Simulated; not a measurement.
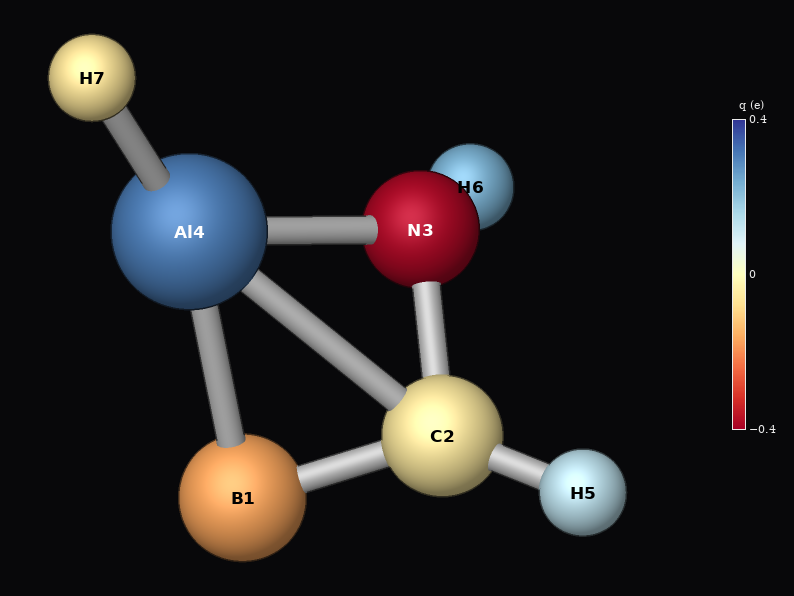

Atoms are coloured by their Mulliken charges. Computed geometry: PBE0-D4/def2-TZVP optimisation. No frequency run is at hand to confirm it as a minimum. Properties computed with RKS PBE0-D4/def2-TZVP.

Q: Which atom carries the highest charge (most positive or least negative)?

A: Al4 (0.30 e).

Q: And the lowest?

A: N3 (−0.38 e).

Give the Mulliken charges atom by atom.

```json
{"atom": "B1", "value (e)": "−0.17"}
{"atom": "C2", "value (e)": "−0.05"}
{"atom": "N3", "value (e)": "−0.38"}
{"atom": "Al4", "value (e)": "0.30"}
{"atom": "H5", "value (e)": "0.13"}
{"atom": "H6", "value (e)": "0.23"}
{"atom": "H7", "value (e)": "−0.06"}
```

Mulliken values depend strongly on the basis set and can even reverse the polarity of a bond.

Timing: the PBE0-D4/def2-TZVP run behind this (7 atoms in its input) needed 25 s on 2 threads of Arm Neoverse V2. The host was shared, and the program was a development build.
